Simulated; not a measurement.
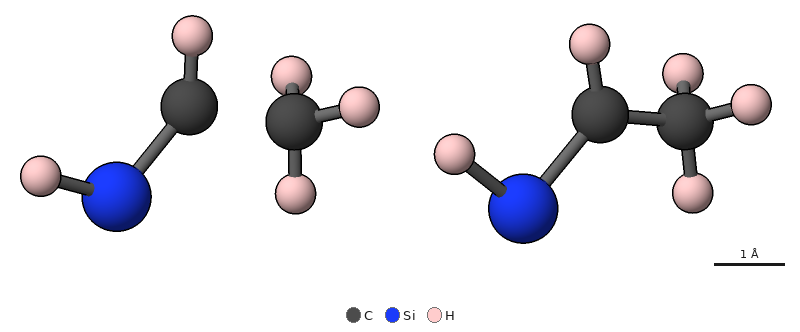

Two geometries of C2H5Si (charge −1), drawn at one scale. One is the start of a relaxation, the other its converged end. A ball-and-stick model, seen at a tilt.

These are results of RKS PBE-D4/def2-SVPD, not measurements. Settings: force threshold 0.03 eV/Å; at most 250 steps.

Question: Which geometry has the lower energy?

Answer: The right one is the relaxed one. After 6 accepted moves (7 points after the start) the energy has fallen by 148.8 kJ/mol. The largest force component goes from 3.4 to 0.0026 eV/Å. The line search rejected the trial step at point 2 of the run, counted from 0. The atom that moves furthest after the best rigid fit is an H atom (0.38 Å). Largest moves by element: H 0.38 Å, C 0.25 Å, Si 0.23 Å. Some distances before and after: C–C 1.900 → 1.511 Å, H–Si 1.420 → 1.575 Å, C–Si 1.704 → 1.790 Å, C–H 1.060 → 1.111 Å. New bonds form, among them: C–C (1.90 → 1.51 Å). Bond angles that change, for instance: C–Si–H 115.3° → 97.4°, Si–C–H 135.1° → 122.1°, H–C–H 107.3° → 105.2°. Cost: 12 s on 2 threads of Arm Neoverse V2, on a shared host.
